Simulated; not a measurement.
# C₄H₆F₈O₃Ru (SMILES [OH2]->[Ru]1(<-[OH2])(<-[OH2])[C](F)(F)C(F)(F)C(F)(F)[C]1(F)F): what the fields show

```xyz
22

C    -0.7396   -0.0326    1.0759
C    -0.2579    1.0014    0.0373
C     0.3202    0.1854   -1.1478
C     1.2070   -0.9250   -0.5362
F    -2.0874   -0.3805    0.7307
F    -0.9082    0.6355    2.3330
F     0.7744    1.7312    0.5994
F    -1.1980    1.8857   -0.3743
F    -0.7485   -0.4194   -1.7821
F     0.9274    0.9917   -2.0523
F     2.5369   -0.3844   -0.4516
F     1.3270   -1.9462   -1.5151
O     1.9663   -0.3500    2.1848
O    -0.9317   -2.7500    0.0709
O    -0.4174   -2.0792    3.2466
Ru    0.4666   -1.5183    1.1730
H     1.5376    0.5077    2.3911
H     2.5296   -0.1385    1.3992
H    -1.6648   -2.1007   -0.0467
H    -0.5028   -2.7798   -0.8146
H    -0.8293   -1.2060    3.4221
H    -1.1770   -2.6862    3.1618
```

Geometry: PBE-D3(BJ)/def2-SVP; core potentials replace the inner electrons of Ru.

These are results of isolated molecule in a Gaussian basis; Kohn-Sham density functional theory, functional PBE0, not measurements.

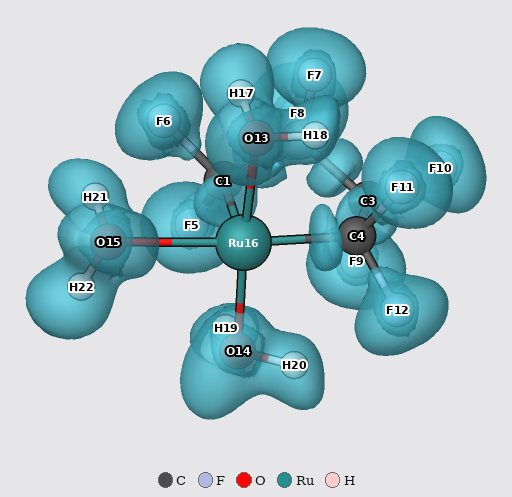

Figure 1. Isosurface of the ELF at 0.75 (cyan), seen at a tilt. Core shells and regions of very low density are left out.

Question: Identify the bonds, lone pairs and shells in this picture.

Answer: The surface consists of three regions between bonded C–C atoms (shared pairs), two lobes of the valence shell of C pointing towards Ru (polar bonds), eight regions on F in which the atom's valence shell and bonds are merged and three joined regions spread over several atoms (H, O), in which their bonds and any lone pairs are merged. Along the contacts the grid gives the following. C–F (1.35 Å): the ELF peaks at about 0.85 between the atoms: a shared but strongly polarised pair. C–C (1.54 Å): the ELF peaks at about 1 between the atoms; a covalent bond.

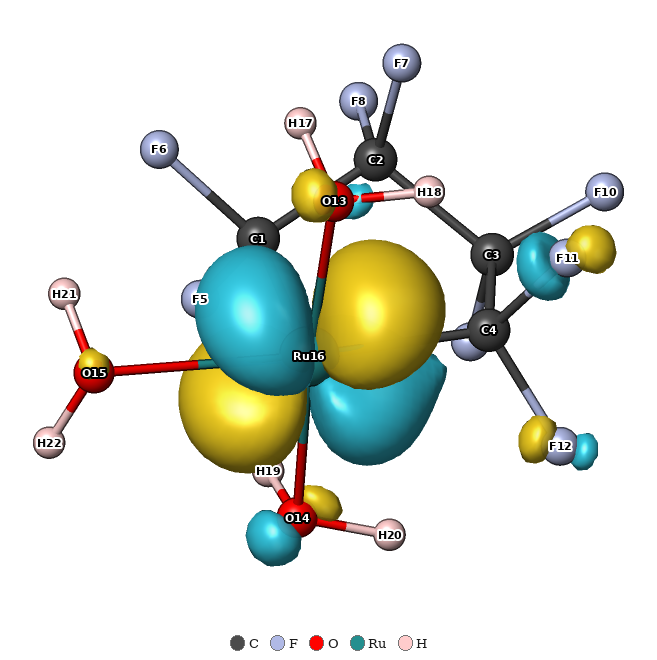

Figure 2. One frontier orbital at ±0.15 Å⁻³ᐟ² (yellow and cyan are the two phases), seen at a tilt.

Question: Which orbital is it: HOMO or LUMO?

Answer: The HOMO, at −6.19 eV. Its weight (Hirshfeld) is mainly on Ru16 (about 80 %).

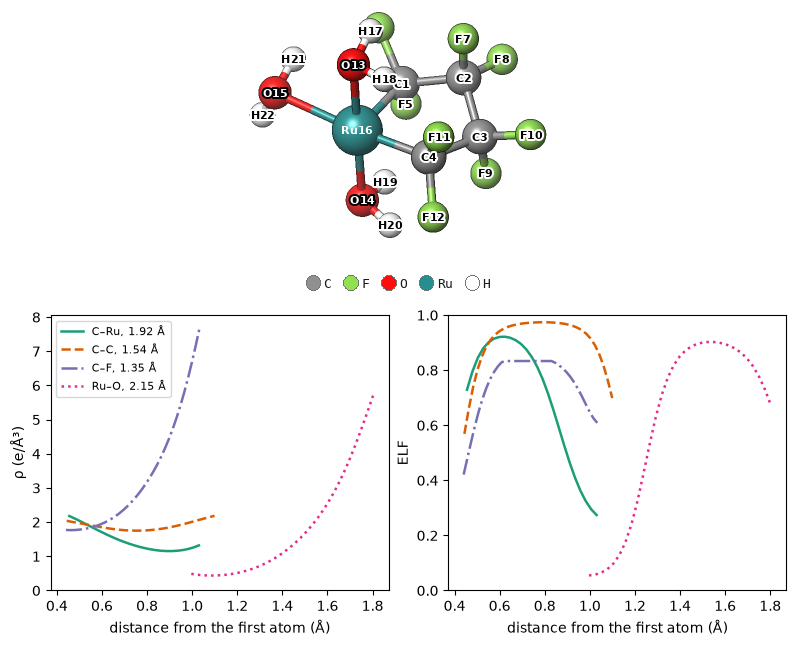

Figure 3. Electron density and electron localisation function along straight lines between neighbouring atoms. The curves leave out the atomic cores. The structure is drawn too.

Question: Compare the contacts.

Answer: C–Ru (1.92 Å): ρ is about 1.2 e/Å³ halfway; the ELF peaks at about 0.90 in the valence shell of C, 0.6 Å from its nucleus, and is about 0.35 at the midpoint.
C–C (1.54 Å): ρ is about 1.8 e/Å³ halfway; the ELF peaks at about 1 between the atoms: a shared electron pair.
C–F (1.35 Å): ρ is about 2.3 e/Å³ halfway, with its minimum of 1.8 e/Å³ about 0.5 Å from C; the ELF peaks at about 0.85 between the atoms; a polar covalent bond.
Ru–O (2.15 Å): ρ at the midpoint is about 0.44 e/Å³; the ELF peaks at about 0.90 in the valence shell of O, 0.6 Å from its nucleus, and is about 0.10 at the midpoint.

The run behind this (22 atoms in its input) took 4.5 s of wall time on 8 threads of Intel Xeon 6975P-C (Granite Rapids). The command was `dft run input.yaml --threads 8 --pin off --max-ram 27840MiB --events-out events.jsonl --progress --plain --runs-dir runs`. The host was shared, so the time is rough. The program was a development build.
